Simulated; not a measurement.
# Layer-resolved density of states of 1T-SrCl₂ monolayer

The density of states of 1T-SrCl₂ monolayer, projected onto the atoms of each layer (PBE-D3(BJ), 12 × 12 k-points in the plane). Symbols along the top name the layers, the dashed line is the valence edge. The brightest or darkest 1 % of values share one colour.

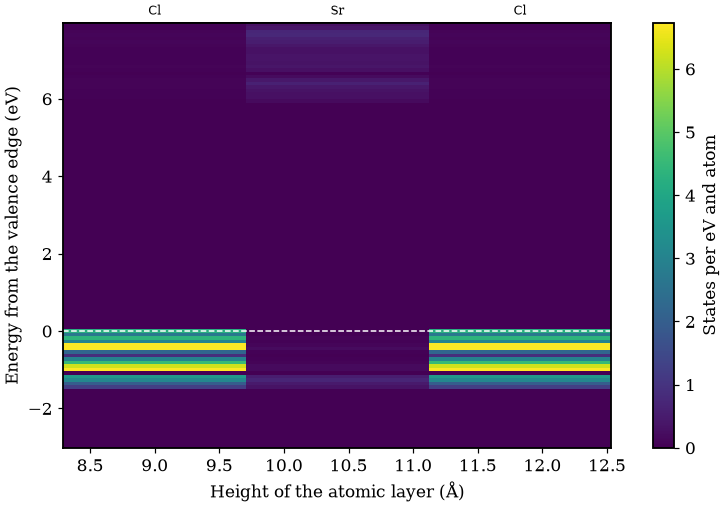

On this mesh of k-points the gap is 5.86 eV, and no layer has states in it. In the top 1 eV of the valence band the Cl layers at 9.0 and 11.8 Å have the most states per atom (4.51 per eV), in the lowest 1 eV of the conduction band the Sr layer at 10.4 Å (0.29). The sheet is a model: the run doesn't tell whether it can be made.

Unless a measurement is named, the values are calculated.

The run (SCF, bands and DOS, PBE-D3(BJ), SrCl2, 3 atoms, k-mesh 12×12×1, cutoff 420 eV) took 6.8 s on 2 threads of Intel Xeon 6975P-C (Granite Rapids), shared host.
